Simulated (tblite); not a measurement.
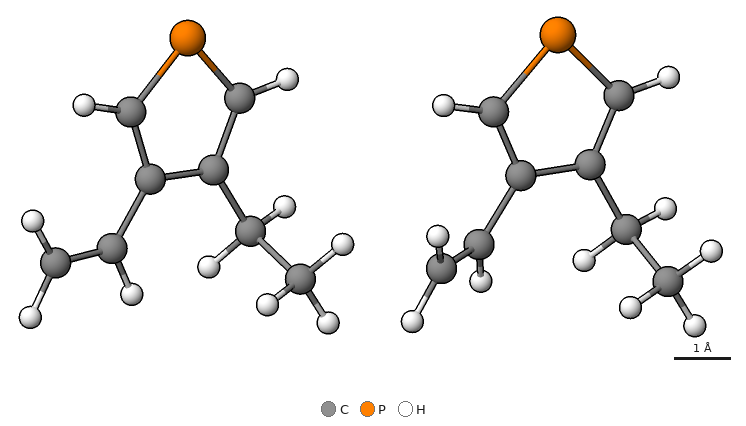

Two geometries of C8H10P (charge −1), drawn at one scale. One is the start of a relaxation, the other its converged end. The picture is a ball-and-stick view, seen at a tilt.

All numbers below come from GFN2-xTB geometry optimisation, gas phase (tblite 0.8.0). 

### Which geometry has the lower energy?

The left one is the relaxed one. An H atom moves most after the best rigid fit: 0.74 Å. Largest moves by element: H 0.74 Å, C 0.28 Å, P 0.11 Å. Near-neighbour distances that change, for instance: C–P 1.851 → 1.730 Å, C–P 1.854 → 1.752 Å, C–C 1.497 → 1.422 Å, C–C 1.347 → 1.373 Å. Bond angles that change, for instance: P–C–C 106.8° → 113.4°, C–C–P 107.7° → 113.9°, C–C–C 117.7° → 112.4°. Among other motions, torsion angles change about C–C by about 30°. After 101 geometry steps the energy has fallen by 0.670 eV.

Run time: the GFN2-xTB geometry optimisation behind this (19 atoms in its input) needed 0.83 s of wall time on one thread of Intel Xeon Platinum 8488C, with a peak memory of 0.18 GiB. The host was shared, so the time is rough.
